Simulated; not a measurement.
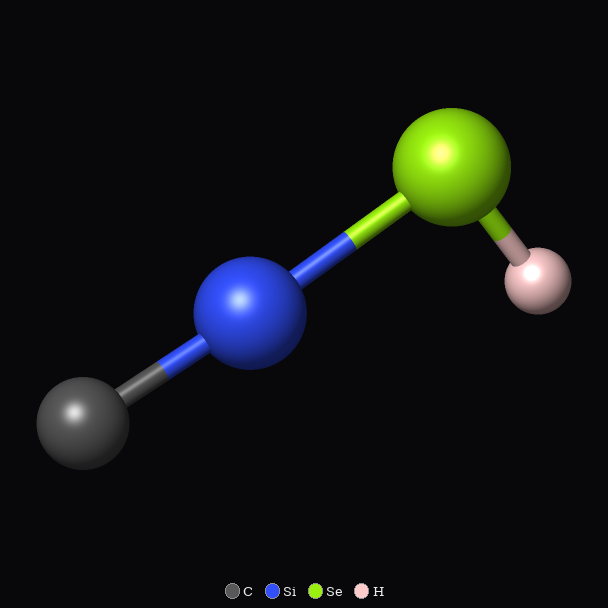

State: charge +1, singlet. Geometry: atoms displaced at random (about 0.03 Å) from a stationary point of GFN2-xTB. Level of theory: RKS PBE0-D4/def2-TZVPP.

Predict the main results.

The species is CHSeSi(+) (`[C+]#[Si][SeH]`).
- HOMO energy (Kohn–Sham orbital): −12.99 eV
- LUMO energy (Kohn–Sham orbital): −11.02 eV
- HOMO–LUMO gap: 1.97 eV

Cost: the PBE0-D4/def2-TZVPP run behind this (4 atoms in its input) took 1.8 s of wall time on 4 threads (processor not recorded). The program was a development build.
